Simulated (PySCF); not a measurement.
# Geometry relaxation, with input and output: C₅H₅Cl₃SZr (part 1 of 2)

The run: geometry relaxation of C₅H₅Cl₃SZr (Zr(C5H4SH)Cl3). Method and program: PBE0-D3(BJ)/def2-SVP geometry optimisation, gas phase (PySCF 2.14.0).

It belongs to a series of runs on one base structure; here: ring: Cp to C5H4SH.

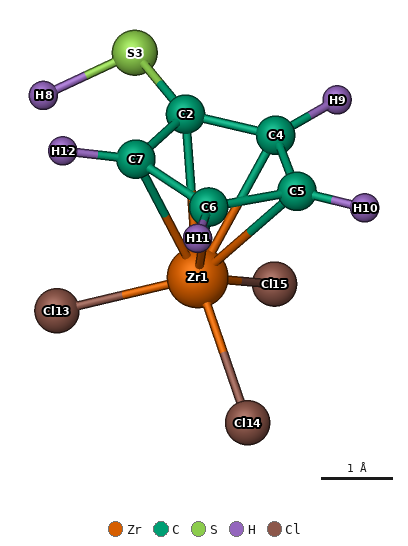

**Figure 1.** The starting structure (ball-and-stick view, seen at a tilt; atoms are numbered from 1 in the order of the input). Sticks mark near contacts. Bond lengths as drawn: Cl–Zr 2.14 to 2.36 Å, C–C 1.32 to 1.46 Å, C–H 1.06 to 1.17 Å, C–S 1.76 Å, C–Zr 2.36 to 2.49 Å and H–S 1.44 Å.

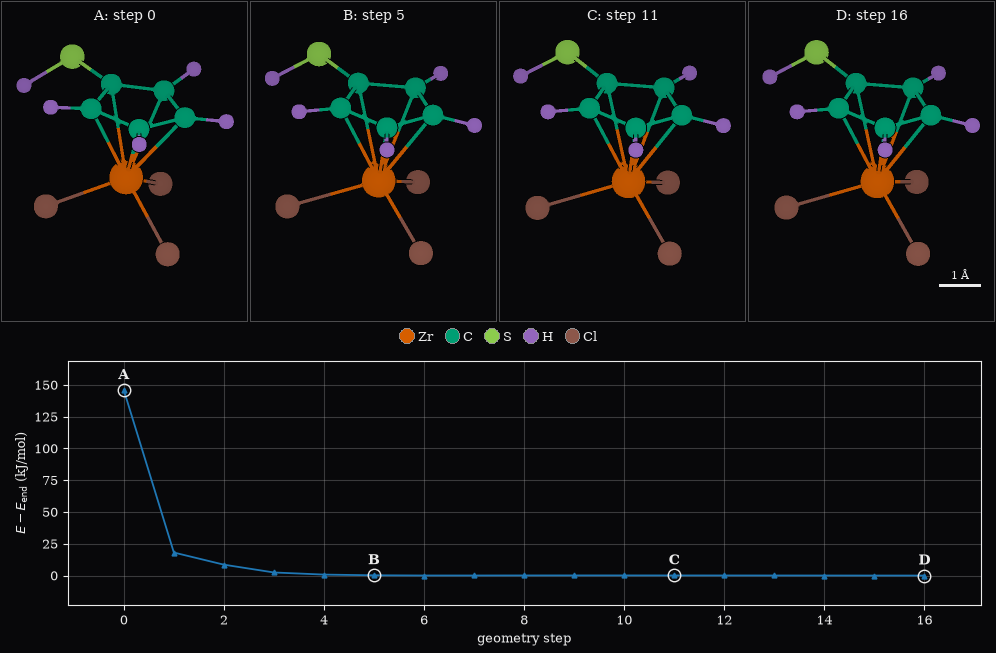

**Figure 2.** Frames of the relaxation (ball-and-stick view, seen at a tilt) above the curves, on which the letters mark them (steps are counted from 0).

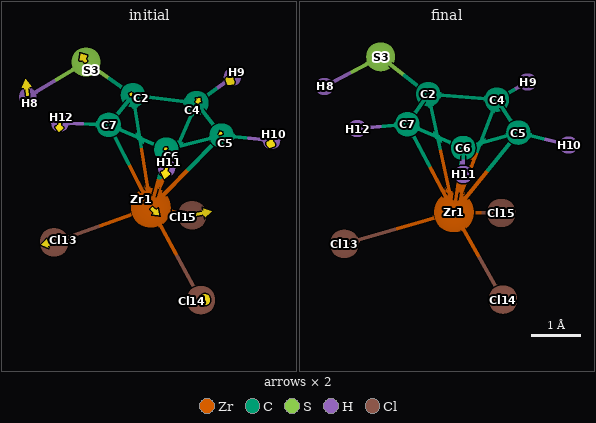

**Figure 3.** Before (left) and after (right) the relaxation, at one scale (ball-and-stick view, seen at a tilt). The yellow arrows give the displacements, magnified 2 times. Over 16 geometry steps the energy falls by 145.9 kJ/mol. The largest force component goes from 8.1 to 0.018 eV/Å. The largest move after the best rigid fit is that of Cl14, 0.25 Å. By element the largest moves are Cl 0.25 Å, H 0.22 Å, S 0.15 Å, Zr 0.15 Å, C 0.10 Å. Among the contacts that change: Zr1–Cl13 2.135 → 2.364 Å, Zr1–C2 2.357 → 2.499 Å, Zr1–C4 2.358 → 2.486 Å, C2–C4 1.319 → 1.421 Å. Among the angles that change: Zr1–C5–H10 132.4° → 117.8°, Zr1–C6–H11 130.0° → 117.7°, Zr1–C4–H9 127.5° → 118.0°. (Atoms are counted from 1 in the order of the input.)

The input that produced these results follows, with the program's output.

### Input
```
{"job": {"xc": "PBE0", "basis": "def2-SVP", "d3": "d3bj", "grid": 1, "maxiter": 30, "shake": 0.03, "kind": "geom"}, "charge": 0, "multiplicity": 1}
Zr     0.103430     0.122860    -1.311990
C      0.071010    -0.923280     0.799350
S      0.557010    -2.615010     0.728700
C     -1.150810    -0.471010     0.594480
C     -1.256060     0.923200     0.595950
C      0.072180     1.393970     0.828800
C      0.944930     0.228680     0.948150
H      1.920480    -2.321980     0.366380
H     -2.125740    -1.109290     0.632290
H     -2.135950     1.569070     0.653830
H      0.369590     2.394570     1.035060
H      1.986470     0.229680     1.229510
Cl     2.069940    -0.361150    -1.989070
Cl    -0.291340     2.147180    -2.465200
Cl    -1.167900    -1.283600    -2.602230
```

The first line tells a small driver script what to run in PySCF; the rest is the geometry in Å.

Launch command:
```bash
OMP_NUM_THREADS=1 python <driver script> task.json out
```

### Log
```
step   0  E = -2018.11172423  max force = 0.157876
step   1  E = -2018.16039137  max force = 0.023374
step   2  E = -2018.16403168  max force = 0.009390
step   3  E = -2018.16636720  max force = 0.008135
step   4  E = -2018.16700153  max force = 0.004886
step   5  E = -2018.16721175  max force = 0.002339
step   6  E = -2018.16727443  max force = 0.001787
step   7  E = -2018.16727168  max force = 0.001928
step   8  E = -2018.16725860  max force = 0.001186
step   9  E = -2018.16725118  max force = 0.000785
step  10  E = -2018.16725181  max force = 0.001591
step  11  E = -2018.16725710  max force = 0.001218
step  12  E = -2018.16726299  max force = 0.000621
step  13  E = -2018.16726961  max force = 0.000569
step  14  E = -2018.16727764  max force = 0.000538
step  15  E = -2018.16728552  max force = 0.000459
step  16  E = -2018.16729202  max force = 0.000355
optimisation converged
```

### Trajectory as extended XYZ (Å, eV, eV/Å), 17 frames, from step=0 to step=16
```
15
Properties=species:S:1:pos:R:3:forces:R:3 step=0 energy=-54915.61716
Zr    0.1034    0.1229   -1.3120   -3.7716   2.2847  -0.6428
C     0.0710   -0.9233    0.7994    5.2678  -0.5592   1.3567
S     0.5570   -2.6150    0.7287    1.8548   0.3908  -0.4271
C    -1.1508   -0.4710    0.5945   -8.1183  -0.9688   0.3963
C    -1.2561    0.9232    0.5959    1.6019   1.3012   1.2124
C     0.0722    1.3940    0.8288    0.1905  -2.3465   0.5411
C     0.9449    0.2287    0.9482   -1.9941   0.6840   0.2271
H     1.9205   -2.3220    0.3664   -1.7945  -0.4897   0.5259
H    -2.1257   -1.1093    0.6323    1.9241   0.8813  -0.5914
H    -2.1359    1.5691    0.6538   -0.0142  -0.3250  -0.4925
H     0.3696    2.3946    1.0351    0.3223   1.0130  -0.2340
H     1.9865    0.2297    1.2295    0.4016  -0.0335  -0.1674
Cl    2.0699   -0.3612   -1.9891    4.9247  -1.2289  -1.3455
Cl   -0.2913    2.1472   -2.4652    0.0163   0.1705   0.0797
Cl   -1.1679   -1.2836   -2.6022   -0.8112  -0.7739  -0.4385
15
Properties=species:S:1:pos:R:3:forces:R:3 step=1 energy=-54916.94146
Zr    0.0829    0.1411   -1.3684   -0.1920   0.2790  -1.0506
C     0.0740   -0.9130    0.8351    1.2019  -0.3798   0.0539
S     0.5788   -2.6042    0.7955   -0.2732   0.0287   0.0996
C    -1.2444   -0.4939    0.6149   -0.5505   0.7015   0.3473
C    -1.2358    0.9250    0.6380    0.1037   0.4541   0.4422
C     0.0865    1.3824    0.8469   -0.1287  -0.4530   0.2430
C     0.9168    0.2402    0.9566   -0.3313  -0.3431   0.2616
H     1.8607   -2.3648    0.4830    0.2471   0.0549  -0.0387
H    -2.1462   -1.0991    0.5847    0.0593  -0.2094  -0.3007
H    -2.1021    1.5806    0.6611   -0.1741  -0.0259  -0.3940
H     0.4113    2.4100    1.0159   -0.0754  -0.0046  -0.3201
H     1.9758    0.2394    1.2095    0.0542  -0.0748  -0.2179
Cl    2.2750   -0.4154   -2.0827   -0.0808  -0.0173   0.3155
Cl   -0.3010    2.2060   -2.4693    0.0588  -0.2097   0.2043
Cl   -1.2651   -1.3105   -2.6768    0.0810   0.1995   0.3547
15
Properties=species:S:1:pos:R:3:forces:R:3 step=2 energy=-54917.04052
Zr    0.0797    0.1436   -1.3699    0.0323   0.1175  -0.4829
C     0.0734   -0.9174    0.8423    0.2472  -0.2143  -0.0761
S     0.5766   -2.6061    0.8062   -0.1329   0.0174   0.0618
C    -1.2538   -0.4688    0.6218   -0.1882   0.2694   0.1936
C    -1.2438    0.9532    0.6309    0.3110  -0.1590   0.3650
C     0.0882    1.3694    0.8436    0.0769   0.0908   0.1564
C     0.9120    0.2223    0.9606   -0.1489  -0.0048   0.2560
H     1.8701   -2.3627    0.5074    0.0150   0.0237   0.0048
H    -2.1477   -1.0801    0.5535   -0.0203  -0.2040  -0.2111
H    -2.1082    1.6157    0.5948   -0.0102  -0.0785  -0.2582
H     0.4271    2.3977    0.9704   -0.0043   0.0038  -0.2208
H     1.9779    0.2063    1.1847    0.0074   0.0184  -0.1514
Cl    2.2836   -0.4645   -2.0199   -0.1446   0.0325   0.2275
Cl   -0.2760    2.2018   -2.4435    0.0116   0.0740   0.0068
Cl   -1.2918   -1.2864   -2.6390   -0.0520   0.0132   0.1285
15
Properties=species:S:1:pos:R:3:forces:R:3 step=3 energy=-54917.10407
Zr    0.0760    0.1541   -1.3713    0.0843   0.1190   0.0851
C     0.0703   -0.9208    0.8527   -0.4183  -0.0409  -0.1833
S     0.5430   -2.6128    0.8287    0.0531   0.0141   0.0599
C    -1.2644   -0.4568    0.6260    0.3109   0.0176   0.1047
C    -1.2270    0.9646    0.6305   -0.0791  -0.2226   0.0717
C     0.1074    1.3733    0.8379   -0.0326  -0.0165   0.0005
C     0.9072    0.2130    0.9697    0.2415   0.0629   0.1894
H     1.8457   -2.3776    0.5472   -0.0680  -0.0488   0.0202
H    -2.1458   -1.0858    0.4969    0.0585   0.0387  -0.0419
H    -2.0869    1.6236    0.5144    0.0182  -0.0030  -0.0919
H     0.4603    2.4025    0.8930    0.0141  -0.0163  -0.0615
H     1.9806    0.1845    1.1503    0.0105   0.0309  -0.0406
Cl    2.2850   -0.5042   -1.9294   -0.0520   0.0459   0.0478
Cl   -0.2510    2.2281   -2.4140    0.0084   0.1506  -0.0826
Cl   -1.3330   -1.2616   -2.5887   -0.1495  -0.1316  -0.0773
15
Properties=species:S:1:pos:R:3:forces:R:3 step=4 energy=-54917.12133
Zr    0.0730    0.1682   -1.3728   -0.0441   0.1463   0.0866
C     0.0725   -0.9234    0.8534   -0.2478   0.0342  -0.1592
S     0.5258   -2.6206    0.8465   -0.0298  -0.0112   0.0713
C    -1.2584   -0.4543    0.6270    0.2513  -0.1715   0.0421
C    -1.2254    0.9624    0.6299   -0.0027  -0.1323  -0.0158
C     0.1109    1.3688    0.8373    0.0198   0.0306  -0.0504
C     0.9146    0.2100    0.9739    0.0556   0.0348   0.0803
H     1.8335   -2.4170    0.5778   -0.0065   0.0071   0.0027
H    -2.1304   -1.0878    0.4754   -0.0301   0.0154   0.0001
H    -2.0844    1.6161    0.4806    0.0351   0.0193  -0.0173
H     0.4647    2.3981    0.8655    0.0291   0.0105  -0.0013
H     1.9912    0.1827    1.1358   -0.0104   0.0293   0.0044
Cl    2.2840   -0.4904   -1.9036   -0.0073   0.0244  -0.0096
Cl   -0.2457    2.2635   -2.4029    0.0290   0.0002  -0.0132
Cl   -1.3589   -1.2524   -2.5798   -0.0412  -0.0373  -0.0205
15
Properties=species:S:1:pos:R:3:forces:R:3 step=5 energy=-54917.12705
Zr    0.0700    0.1813   -1.3742   -0.0793   0.0939   0.0429
C     0.0731   -0.9281    0.8484   -0.0398   0.0174  -0.0788
S     0.5151   -2.6277    0.8604    0.0092   0.0007   0.0499
C    -1.2535   -0.4623    0.6234    0.1025  -0.1203   0.0151
C    -1.2222    0.9529    0.6279   -0.0284   0.0016  -0.0489
C     0.1134    1.3647    0.8362    0.0039  -0.0141  -0.0398
C     0.9176    0.2068    0.9752   -0.0180  -0.0243   0.0158
H     1.8265   -2.4341    0.6025   -0.0055  -0.0014   0.0015
H    -2.1247   -1.0957    0.4638   -0.0188   0.0208   0.0152
H    -2.0790    1.6065    0.4674    0.0151   0.0191   0.0052
H     0.4675    2.3945    0.8574    0.0118  -0.0012   0.0152
H     1.9945    0.1827    1.1328   -0.0028   0.0062   0.0178
Cl    2.2819   -0.4647   -1.9060    0.0104  -0.0002  -0.0177
Cl   -0.2412    2.2864   -2.3895    0.0244  -0.0095  -0.0053
Cl   -1.3718   -1.2393   -2.5817    0.0153   0.0113   0.0120
15
Properties=species:S:1:pos:R:3:forces:R:3 step=6 energy=-54917.12876
Zr    0.0668    0.1962   -1.3765   -0.0551   0.0700  -0.0074
C     0.0730   -0.9355    0.8400    0.0919  -0.0261  -0.0020
S     0.5124   -2.6354    0.8713   -0.0092   0.0017   0.0278
C    -1.2505   -0.4716    0.6172   -0.0455  -0.0352  -0.0150
C    -1.2215    0.9442    0.6245   -0.0094   0.0386  -0.0332
C     0.1136    1.3572    0.8368    0.0009  -0.0222  -0.0145
C     0.9174    0.1994    0.9750   -0.0274  -0.0208  -0.0186
H     1.8262   -2.4476    0.6254    0.0123   0.0058  -0.0050
H    -2.1233   -1.1019    0.4547   -0.0088   0.0054   0.0137
H    -2.0756    1.6005    0.4615   -0.0044   0.0023   0.0113
H     0.4691    2.3867    0.8613   -0.0013  -0.0050   0.0148
H     1.9939    0.1770    1.1349    0.0003  -0.0065   0.0166
Cl    2.2789   -0.4392   -1.9170    0.0066  -0.0171  -0.0094
Cl   -0.2344    2.3117   -2.3750    0.0184  -0.0118   0.0040
Cl   -1.3787   -1.2178   -2.5900    0.0308   0.0208   0.0168
```

The PBE0-D3(BJ)/def2-SVP geometry optimisation behind this (15 atoms in its input) took 7.4 min (wall time) on one thread of Intel Xeon Platinum 8375C, with a peak memory of 1.1 GiB. The host was shared with other jobs, which can slow a run.
